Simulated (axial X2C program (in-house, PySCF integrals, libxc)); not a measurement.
Relativistic diatomic calculation for ThC⁺

- system: ThC⁺. The reference is closed-shell ThC²⁺; the roots are the vertical energy changes on adding an electron to it, which gives states of ThC⁺. The distance is the PBE0 minimum at charge 1.
- method: EOM-EA-CCSD, two-component X2C with atomic mean-field Coulomb and Gaunt terms, Th dyall-cv3z, C dyall-av3z (cores contracted) (axial X2C program (in-house, PySCF integrals, libxc))

### Summary

```tsv
quantity	value
outcome	converged
HF energy of the reference ThC²⁺	−26509.41860 hartree
MP2 energy of the reference ThC²⁺	−26509.81394 hartree
CCSD energy of the reference ThC²⁺ (with the MP2 share of the virtual spinors left out of the coupled-cluster step)	−26509.83506 hartree
CCSD(T) energy of the reference ThC²⁺	−26509.85135 hartree
T1 diagnostic (spinor form; for a closed shell √2 times the usual value)	0.026
hardware	1 thread of Arm Neoverse V1, 24 GiB of memory available, shared host
wall time	24 s
peak memory	0.98 GiB
```

### Input
```
{"zs": [90, 6], "q": 1, "bas": ["dyall-cv3z", "dyall-av3z"], "r0": 2.1, "eom": "ea", "thr": -2.0, "nmax": 92, "grid": [1, 0.96, 1.045, 0.92, 1.09, 1.15]}
```

The line is the task of a batch: nuclear charges, charge, bases, a first guess of the distance and further settings. This report covers the levels named above. The log is that of the reference distance 1.891 Å.

Launched within a batch (the task file carries these settings):
```bash
python <driver script> task.json out
```

### Log
```
two-component X2C + atomic mean field  HF
basis functions 285  fitting functions 1240  grid points 5077
iter        total energy     max residual
   1     -26509.373382196     1.39e+00
   2     -26509.414661423     9.46e-03
   3     -26509.416986337     1.23e-01
   4     -26509.418081277     2.04e-02
   5     -26509.418263652     1.01e-02
   6     -26509.418327080     7.92e-03
   7     -26509.418380784     1.25e-03
   8     -26509.418479685     7.72e-03
   9     -26509.418560764     1.00e-02
  10     -26509.418596509     4.82e-03
  11     -26509.418603850     4.45e-04
  12     -26509.418604556     3.48e-04
  13     -26509.418604729     2.35e-04
  14     -26509.418604786     1.73e-05
  15     -26509.418604792     1.97e-05
  16     -26509.418604794     1.20e-05
  17     -26509.418604794     1.65e-06
converged
one-electron -36229.64199354  Coulomb 10061.34353345  exact exchange -464.01884528  xc functional 0.00000000  nuclear repulsion 151.11353458  atomic mean-field constant -28.21483400
correlated 14  virtual 390  natural virtual 92  E(MP2) -0.395340090  MP2 remainder -0.079961778
iter   CCSD correlation   residual
   1     -0.321073966   1.50e-01
   2     -0.332036942   6.69e-02
   3     -0.336245747   3.25e-02
   4     -0.336404344   1.27e-02
   5     -0.336477352   6.62e-03
   6     -0.336494656   3.34e-03
   7     -0.336491944   1.47e-03
   8     -0.336506006   6.17e-04
   9     -0.336495645   3.16e-04
  10     -0.336498930   1.66e-04
  11     -0.336496040   8.84e-05
  12     -0.336496961   5.26e-05
  13     -0.336497000   3.53e-05
  14     -0.336496722   2.56e-05
  15     -0.336496873   2.03e-05
  16     -0.336496860   1.78e-05
(T) -0.016288599837926743  T1 0.0262  D1 0.0445  max T2 0.056
EOM-EA-CCSD roots
2*Omega      energy/Eh   energy/eV  one-particle weight
    1      -0.46212605    -12.5751      0.919
    1      -0.42635387    -11.6017      0.967
    1      -0.38343855    -10.4339      0.946
    1      -0.35654057     -9.7020      0.933
    1      -0.32563541     -8.8610      0.000
    3      -0.41120553    -11.1895      0.957
    3      -0.37126732    -10.1027      0.944
    3      -0.32495252     -8.8424      0.047
    3      -0.32249438     -8.7755      0.801
    5      -0.39897288    -10.8566      0.959
    5      -0.32802099     -8.9259      0.928
    7      -0.31063052     -8.4527      0.935
```

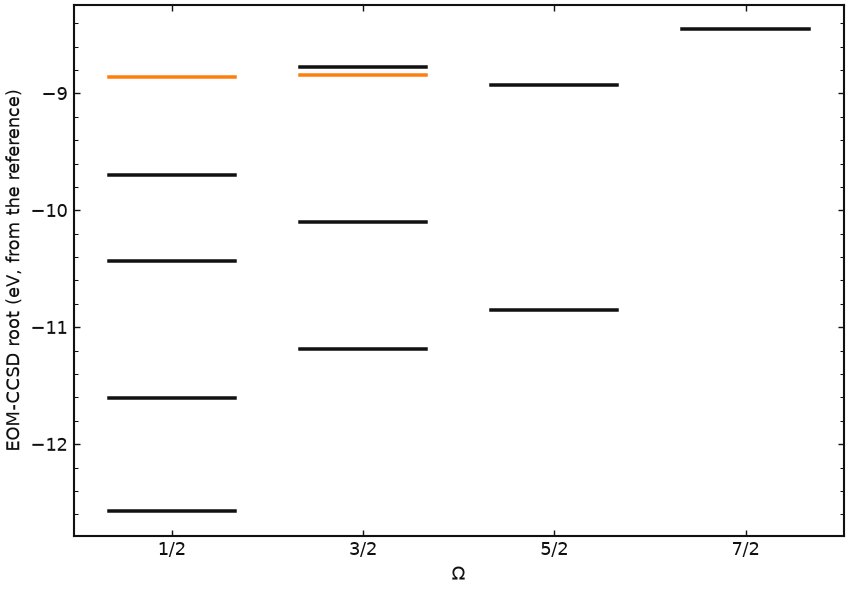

**Figure 1.** EOM-CCSD roots by Ω at 1.89 Å; roots whose one-particle weight is under 0.8 have the second colour. The lowest has Ω = 1/2 and lies at −12.575 eV, with one-particle weight 0.92. 2 of the 12 roots are less well described at this level.
